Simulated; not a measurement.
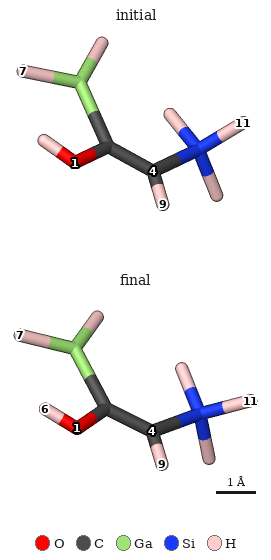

The structure of C2H7GaOSi before (top) and after (bottom) a relaxation, at one scale.

The picture is a stick view, seen from a free direction.

The start comes from GFN2-xTB.

Method: RKS PBE0-D4/def2-TZVP. Settings: force threshold 0.005 eV/Å; at most 150 steps.

Q: Describe what moved and what it gained.

A: The largest move after the best rigid fit is that of an H atom, 0.43 Å. By element the largest moves are H 0.43 Å, Ga 0.14 Å, C 0.13 Å, O 0.07 Å, Si 0.05 Å. Some distances before and after: Ga–Si 3.576 → 3.693 Å, C–Ga 2.017 → 1.976 Å, Ga–H 1.620 → 1.581 Å, C–Si 1.871 → 1.846 Å. Among the angles between lasting bonds that change: C–C–Si 121.3° → 127.8°, C–Ga–H 134.0° → 127.6°, O–C–Ga 109.7° → 114.6°. After 14 geometry steps the energy has fallen by 0.100 eV. The largest force component goes from 0.93 to 0.0033 eV/Å. Cost: 52 s on 4 threads of INTEL XEON PLATINUM 8581C @ 2.10GHz, on a shared host.

Hardware used: 4 threads of Intel Xeon Platinum 8581C. The machine was shared with other jobs. The program was a development build.
